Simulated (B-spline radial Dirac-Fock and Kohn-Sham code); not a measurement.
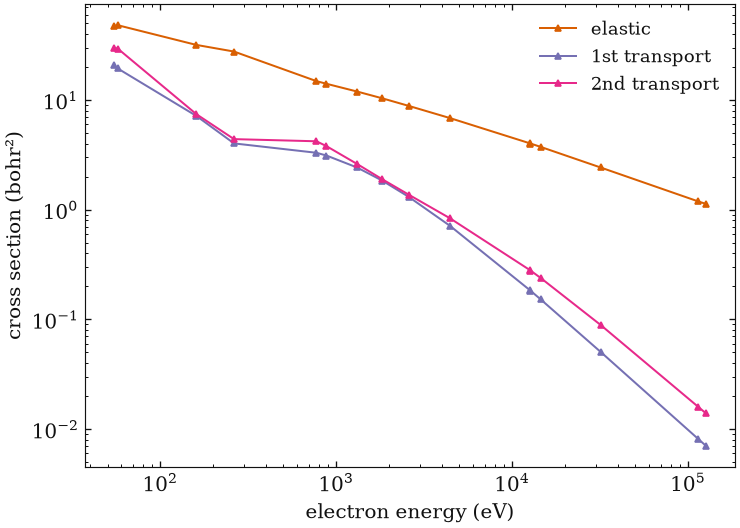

Integrated elastic and transport cross sections for electrons against energy. System: atomic Lv. Computed with a B-spline radial atomic code: Dirac partial waves in the static Dirac–Fock field with Furness–McCarthy exchange, no polarisation or absorption.

Why does the transport cross section fall faster?

Answer. It weights each event by 1 − cos θ, and fast electrons are deflected by small angles: at 126 keV it is 160 times smaller than the elastic one.
